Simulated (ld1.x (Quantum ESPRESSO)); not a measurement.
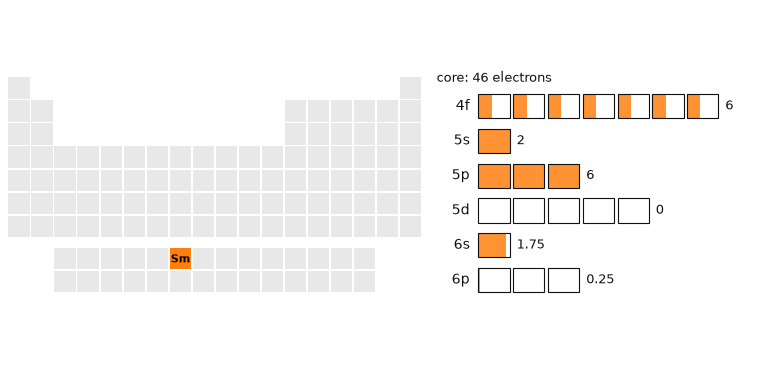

Figure 1. Left, the place of samarium in the periodic table; right, the valence shells of the reference configuration: a box for each of the 2l + 1 orbitals, shaded by the share of the shell that is filled, with the electron count at the right.

## Pseudopotential generation: Sm (part 1 of 2)

- system: samarium (Sm, Z = 62), core [Kr] 4d10, reference valence 4f6 5s2 5p6 5d0 6s1.75 6p0.25, valence charge 16.
- method: ultrasoft potential, PBEsol, scalar-relativistic, made with ld1.x (Quantum ESPRESSO) 7.5

## Input file
```
 &input
   title='Sm', zed=62., rel=1, dft='PBESOL', iswitch=3,
   config='[Xe] 4f6 5d0 6s1.75 6p0.25',
   nld=4, rlderiv=3.65, eminld=-5.0, emaxld=5.0, deld=0.02
 /
 &inputp
   pseudotype=3, tm=.true., lloc=-1, rcloc=2.30,
   nlcc=.true.,
   which_augfun='PSQ', rmatch_augfun=0.80,
   file_pseudopw='Sm.UPF', file_wfcaegen='ae.wfc', file_wfcncgen='nc.wfc', file_beta='beta', file_chi='chi', file_wfcusgen='us.wfc'
 /
8
5S  1  0   2.00   0.00  1.80  2.15  0.0
6S  2  0   1.75   0.00  1.80  2.15  0.0
5P  2  1   6.00   0.00  2.20  2.75  0.0
6P  3  1   0.25   0.00  2.20  2.75  0.0
5D  3  2   0.00   0.00  2.45  3.35  0.0
5D  3  2   0.00   2.05  2.45  3.35  0.0
4F  4  3   6.00   0.00  0.95  1.30  0.0
4F  4  3   0.00   0.40  0.95  1.30  0.0
 &test
   configts(1)='4f6 5s2 5p6 5d0 6s1.75 6p0.25'
 /
```

## Input of the test run
```
 &input
   title='Sm', zed=62., rel=1, dft='PBESOL', iswitch=2,
   config='[Xe] 4f6 5d0 6s1.75 6p0.25'
 /
 &test
   file_pseudo='Sm.UPF', nconf=8,
   configts(1)='4f6 5s2 5p6 5d0 6s1.75 6p0.25',
   configts(2)='4f6 5s2 5p6 5d0 6s2 6p0',
   configts(3)='4f6 5s2 5p6 5d0 6s1 6p0',
   configts(4)='4f6 5s2 5p6 5d0 6s0 6p0',
   configts(5)='4f5 5s2 5p6 5d0 6s0 6p0',
   configts(6)='4f6 5s2 5p6 5d1 6s0 6p0',
   configts(7)='4f5 5s2 5p6 5d1 6s2 6p0',
   configts(8)='4f6 5s2 5p6 5d0.5 6s1.5 6p0'
 /
```

Launched with:
```bash
ld1.x < Sm.in > Sm.out
```

## Output
```
     Program LD1 v.7.5
     --------------------------- All-electron run ----------------------------

     Sm
     scalar relativistic calculation

     atomic number is 62.00
     dft =PBESOL   lsd =0 sic =0 latt =0  beta=0.20 tr2=1.0E-14
     Exchange-correlation= PBESOL
                           (   1   4  10   8   0   0   0)
     mesh =1259 r(mesh) =  99.27220 a.u. xmin = -7.00 dx = 0.01250
     1 Ry =  13.60569312 eV, c = 137.03599908

     n l     nl                  e(Ry)          e(Ha)          e(eV)
     1 0     1S 1( 2.00)     -3429.4853     -1714.7427    -46660.5247
     2 0     2S 1( 2.00)      -560.4531      -280.2265     -7625.3524
     2 1     2P 1( 6.00)      -499.9951      -249.9976     -6802.7801
     3 0     3S 1( 2.00)      -122.7948       -61.3974     -1670.7081
     3 1     3P 1( 6.00)      -103.8984       -51.9492     -1413.6101
     4 0     4S 1( 2.00)       -24.4015       -12.2008      -331.9998
     4 1     4P 1( 6.00)       -18.1915        -9.0957      -247.5078
     3 2     3D 1(10.00)       -78.3087       -39.1543     -1065.4441
     5 0     5S 1( 2.00)        -3.2077        -1.6038       -43.6427
     5 1     5P 1( 6.00)        -1.7335        -0.8668       -23.5855
     4 2     4D 1(10.00)        -9.4825        -4.7413      -129.0165
     4 3     4F 1( 6.00)        -0.2086        -0.1043        -2.8387
     5 2     5D 1( 0.00)        -0.1434        -0.0717        -1.9505
     6 0     6S 1( 1.75)        -0.2786        -0.1393        -3.7904
     6 1     6P 1( 0.25)        -0.0996        -0.0498        -1.3548

     final scf error:  5.5E-15 reached in  31 iterations

     Etot =  -20847.029123 Ry,  -10423.514562 Ha, -283638.280775 eV

     Ekin =   22284.179631 Ry,   11142.089815 Ha,  303191.709555 eV
     Encl =  -50758.205751 Ry,  -25379.102876 Ha, -690600.570924 eV
     Eh   =    8090.085626 Ry,    4045.042813 Ha,  110071.222371 eV
     Exc  =    -463.088629 Ry,    -231.544315 Ha,   -6300.641776 eV

     normalization and overlap integrals

     s(1S/1S) =  1.000000  <r> =   0.0227  <r2> =    0.0007  r(max) =   0.0144
     s(2S/2S) =  1.000000  <r> =   0.0970  <r2> =    0.0111  r(max) =   0.0819
     s(2P/2P) =  1.000000  <r> =   0.0855  <r2> =    0.0089  r(max) =   0.0662
     s(3S/3S) =  1.000000  <r> =   0.2550  <r2> =    0.0743  r(max) =   0.2341
     s(3P/3P) =  1.000000  <r> =   0.2534  <r2> =    0.0744  r(max) =   0.2283
     s(4S/4S) =  1.000000  <r> =   0.5793  <r2> =    0.3787  r(max) =   0.5408
     s(4P/4P) =  1.000000  <r> =   0.6134  <r2> =    0.4280  r(max) =   0.5615
     s(3D/3D) =  1.000000  <r> =   0.2310  <r2> =    0.0628  r(max) =   0.1869
     s(5S/5S) =  1.000000  <r> =   1.4093  <r2> =    2.2359  r(max) =   1.2654
     s(5P/5P) =  1.000000  <r> =   1.6601  <r2> =    3.1376  r(max) =   1.4339
     s(4D/4D) =  1.000000  <r> =   0.6709  <r2> =    0.5225  r(max) =   0.5903
     s(4F/4F) =  1.000000  <r> =   1.0170  <r2> =    1.4598  r(max) =   0.6129
     s(5D/5D) =  1.000000  <r> =   3.2699  <r2> =   13.4144  r(max) =   2.1660
     s(6S/6S) =  1.000000  <r> =   4.2814  <r2> =   20.8122  r(max) =   3.6615
     s(6P/6P) =  1.000000  <r> =   5.9505  <r2> =   40.7423  r(max) =   4.9425

     ------------------------ End of All-electron run ------------------------

     --------------------- Generating US pseudopotential ---------------------

      Generating local potential from pseudized AE potential:
      Matching radius rcloc =   2.3000

      Local pseudo, rcloc= 2.277 Estimated cut-off energy=     4.83 Ry

      Computing core charge for nlcc:

       r > 0.90 : true rho core
       r < 0.90 : rho core = a sin(br)/r    a=  30.86  b=   2.95

      Integrated core pseudo-charge :  12.38
      Wfc-us  5S rcutus= 2.166  Estimated cut-off energy=    11.62 Ry
      Wfc-us  6S rcutus= 2.166  Estimated cut-off energy=    23.10 Ry
      Wfc-us  5P rcutus= 2.781  Estimated cut-off energy=    11.14 Ry
      Wfc-us  6P rcutus= 2.781  Estimated cut-off energy=    20.77 Ry
      Wfc-us  5D rcutus= 3.313  Estimated cut-off energy=    10.39 Ry
      Wfc-us  5D rcutus= 3.313  Estimated cut-off energy=     9.97 Ry
      Wfc-us  4F rcutus= 1.314  Estimated cut-off energy=    91.35 Ry
      Wfc-us  4F rcutus= 1.314  Estimated cut-off energy=    97.27 Ry

     Q pseudized with Bessel functions
     Expected ecutrho=     822.5918 due to l1=  3   l2=  3

     ------------------- End of pseudopotential generation -------------------

     --------------------------- All-electron run ----------------------------

     Sm
     scalar relativistic calculation

     atomic number is 62.00
     dft =PBESOL   lsd =0 sic =0 latt =0  beta=0.20 tr2=1.0E-14
     Exchange-correlation= PBESOL
                           (   1   4  10   8   0   0   0)
     mesh =1259 r(mesh) =  99.27220 a.u. xmin = -7.00 dx = 0.01250
     1 Ry =  13.60569312 eV, c = 137.03599908

     n l     nl                  e(Ry)          e(Ha)          e(eV)
     1 0     1S 1( 2.00)     -3429.4853     -1714.7427    -46660.5247
     2 0     2S 1( 2.00)      -560.4531      -280.2265     -7625.3524
     2 1     2P 1( 6.00)      -499.9951      -249.9976     -6802.7801
     3 0     3S 1( 2.00)      -122.7948       -61.3974     -1670.7081
     3 1     3P 1( 6.00)      -103.8984       -51.9492     -1413.6101
     4 0     4S 1( 2.00)       -24.4015       -12.2008      -331.9998
     4 1     4P 1( 6.00)       -18.1915        -9.0957      -247.5078
     3 2     3D 1(10.00)       -78.3087       -39.1543     -1065.4441
     5 0     5S 1( 2.00)        -3.2077        -1.6038       -43.6427
     5 1     5P 1( 6.00)        -1.7335        -0.8668       -23.5855
     4 2     4D 1(10.00)        -9.4825        -4.7413      -129.0165
     4 3     4F 1( 6.00)        -0.2086        -0.1043        -2.8387
     5 2     5D 1( 0.00)        -0.1434        -0.0717        -1.9505
     6 0     6S 1( 1.75)        -0.2786        -0.1393        -3.7904
     6 1     6P 1( 0.25)        -0.0996        -0.0498        -1.3548

     final scf error:  5.5E-15 reached in  31 iterations

     Etot =  -20847.029123 Ry,  -10423.514562 Ha, -283638.280775 eV

     Ekin =   22284.179631 Ry,   11142.089815 Ha,  303191.709555 eV
     Encl =  -50758.205751 Ry,  -25379.102876 Ha, -690600.570924 eV
     Eh   =    8090.085626 Ry,    4045.042813 Ha,  110071.222371 eV
     Exc  =    -463.088629 Ry,    -231.544315 Ha,   -6300.641776 eV

     normalization and overlap integrals

     s(1S/1S) =  1.000000  <r> =   0.0227  <r2> =    0.0007  r(max) =   0.0144
     s(2S/2S) =  1.000000  <r> =   0.0970  <r2> =    0.0111  r(max) =   0.0819
     s(2P/2P) =  1.000000  <r> =   0.0855  <r2> =    0.0089  r(max) =   0.0662
     s(3S/3S) =  1.000000  <r> =   0.2550  <r2> =    0.0743  r(max) =   0.2341
     s(3P/3P) =  1.000000  <r> =   0.2534  <r2> =    0.0744  r(max) =   0.2283
     s(4S/4S) =  1.000000  <r> =   0.5793  <r2> =    0.3787  r(max) =   0.5408
     s(4P/4P) =  1.000000  <r> =   0.6134  <r2> =    0.4280  r(max) =   0.5615
     s(3D/3D) =  1.000000  <r> =   0.2310  <r2> =    0.0628  r(max) =   0.1869
     s(5S/5S) =  1.000000  <r> =   1.4093  <r2> =    2.2359  r(max) =   1.2654
     s(5P/5P) =  1.000000  <r> =   1.6601  <r2> =    3.1376  r(max) =   1.4339
     s(4D/4D) =  1.000000  <r> =   0.6709  <r2> =    0.5225  r(max) =   0.5903
     s(4F/4F) =  1.000000  <r> =   1.0170  <r2> =    1.4598  r(max) =   0.6129
     s(5D/5D) =  1.000000  <r> =   3.2699  <r2> =   13.4144  r(max) =   2.1660
     s(6S/6S) =  1.000000  <r> =   4.2814  <r2> =   20.8122  r(max) =   3.6615
     s(6P/6P) =  1.000000  <r> =   5.9505  <r2> =   40.7423  r(max) =   4.9425

     ------------------------ End of All-electron run ------------------------

     Computing logarithmic derivative in   3.63873
     Computing logarithmic derivative in   3.63873
     Computing the partial wave expansion
     R is outside the sphere for l=    0 j= 0.00
     R is outside the sphere for l=    0 j= 0.00
     R is outside the sphere for l=    1 j= 0.00
     R is outside the sphere for l=    1 j= 0.00
     R is outside the sphere for l=    2 j= 0.00
     R is outside the sphere for l=    2 j= 0.00
     R is outside the sphere for l=    3 j= 0.00
     R is outside the sphere for l=    3 j= 0.00

     ---------------------- Testing the pseudopotential ----------------------

     Sm
     scalar relativistic calculation

     atomic number is 62.00   valence charge is 16.00
     dft =PBESOL   lsd =0 sic =0 latt =0  beta=0.20 tr2=1.0E-14
     mesh =1259 r(mesh) =  99.27220 xmin = -7.00 dx = 0.01250

     n l     nl             e AE (Ry)        e PS (Ry)    De AE-PS (Ry)
     4 3     4F   1( 6.00)       -0.20864       -0.20862       -0.00003
     1 0     5S   1( 2.00)       -3.20768       -3.20766       -0.00002
     2 1     5P   1( 6.00)       -1.73350       -1.73350       -0.00001
     3 2     5D   1( 0.00)       -0.14336       -0.14335       -0.00001
     2 0     6S   1( 1.75)       -0.27859       -0.27859       -0.00000
     3 1     6P   1( 0.25)       -0.09958       -0.09957       -0.00000

     eps = 2.2E-15  iter = 11

     Etot =  -20847.029123 Ry,  -10423.514562 Ha, -283638.280775 eV
     Etotps =  -191.647139 Ry,     -95.823569 Ha,   -2607.492158 eV

     Ekin =      59.189045 Ry,      29.594523 Ha,     805.307988 eV
     Encl =    -344.375686 Ry,    -172.187843 Ha,   -4685.469905 eV
     Ehrt =     148.767054 Ry,      74.383527 Ha,    2024.078884 eV
     Ecxc =     -53.719613 Ry,     -26.859806 Ha,    -730.892563 eV
     (Ecc =     -27.850540 Ry,     -13.925270 Ha,    -378.925899 eV)
     Epseu=      -1.507940 Ry,      -0.753970 Ha,     -20.516563 eV

     ---------------------- End of pseudopotential test ----------------------
```

## Output of the test run (extracts)
```
     ---------------------- Testing the pseudopotential ----------------------

     Sm
     scalar relativistic calculation

     atomic number is 62.00   valence charge is 16.00
     dft =PBESOL   lsd =0 sic =0 latt =0  beta=0.20 tr2=1.0E-14
     mesh =1259 r(mesh) =  99.27220 xmin = -7.00 dx = 0.01250

     n l     nl             e AE (Ry)        e PS (Ry)    De AE-PS (Ry)
     4 3     4F   1( 6.00)       -0.20864       -0.20862       -0.00003
     1 0     5S   1( 2.00)       -3.20768       -3.20766       -0.00002
     2 1     5P   1( 6.00)       -1.73350       -1.73350       -0.00001
     3 2     5D   1( 0.00)       -0.14336       -0.14335       -0.00001
     2 0     6S   1( 1.75)       -0.27859       -0.27859       -0.00000
     3 1     6P   1( 0.25)       -0.09958       -0.09957       -0.00000

     eps = 6.4E-15  iter =  9

     Etot =  -20847.029123 Ry,  -10423.514562 Ha, -283638.280774 eV
     Etotps =  -191.647141 Ry,     -95.823570 Ha,   -2607.492183 eV

     Ekin =      59.189044 Ry,      29.594522 Ha,     805.307975 eV
     Encl =    -344.375687 Ry,    -172.187843 Ha,   -4685.469915 eV
     Ehrt =     148.767055 Ry,      74.383527 Ha,    2024.078893 eV
     Ecxc =     -53.719613 Ry,     -26.859806 Ha,    -730.892563 eV
     (Ecc =     -27.850540 Ry,     -13.925270 Ha,    -378.925899 eV)
     Epseu=      -1.507940 Ry,      -0.753970 Ha,     -20.516572 eV

     ---------------------- End of pseudopotential test ----------------------

     ---------------------- Testing the pseudopotential ----------------------

     Sm
     scalar relativistic calculation

     atomic number is 62.00   valence charge is 16.00
     dft =PBESOL   lsd =0 sic =0 latt =0  beta=0.20 tr2=1.0E-14
     mesh =1259 r(mesh) =  99.27220 xmin = -7.00 dx = 0.01250

     n l     nl             e AE (Ry)        e PS (Ry)    De AE-PS (Ry)
     4 3     4F   1( 6.00)       -0.18435       -0.18433       -0.00002
     1 0     5S   1( 2.00)       -3.18243       -3.18235       -0.00007
     2 1     5P   1( 6.00)       -1.70850       -1.70847       -0.00004
     3 2     5D   1( 0.00)       -0.12488       -0.12486       -0.00003
     2 0     6S   1( 2.00)       -0.26463       -0.26462       -0.00000
     3 1     6P   1( 0.00)       -0.08758       -0.08759        0.00001

     eps = 8.9E-15  iter =  8

     Etot =  -20847.073605 Ry,  -10423.536802 Ha, -283638.885978 eV
     Etotps =  -191.691633 Ry,     -95.845816 Ha,   -2608.097532 eV
     dEtot_ae =      -0.044482 Ry
     dEtot_ps =      -0.044492 Ry,   Delta E=       0.000011 Ry

     Ekin =      59.085019 Ry,      29.542509 Ha,     803.892634 eV
     Encl =    -344.773129 Ry,    -172.386564 Ha,   -4690.877386 eV
     Ehrt =     149.148920 Ry,      74.574460 Ha,    2029.274435 eV
     Ecxc =     -53.739738 Ry,     -26.869869 Ha,    -731.166388 eV
     (Ecc =     -27.850540 Ry,     -13.925270 Ha,    -378.925899 eV)
     Epseu=      -1.412705 Ry,      -0.706352 Ha,     -19.220828 eV

     ---------------------- End of pseudopotential test ----------------------
```

(Continued in part 2.) Outcome of the run: generated, but the overlap operator is not positive, so unusable.

The calculation behind this needed 1.8 s on one thread (processor not recorded).
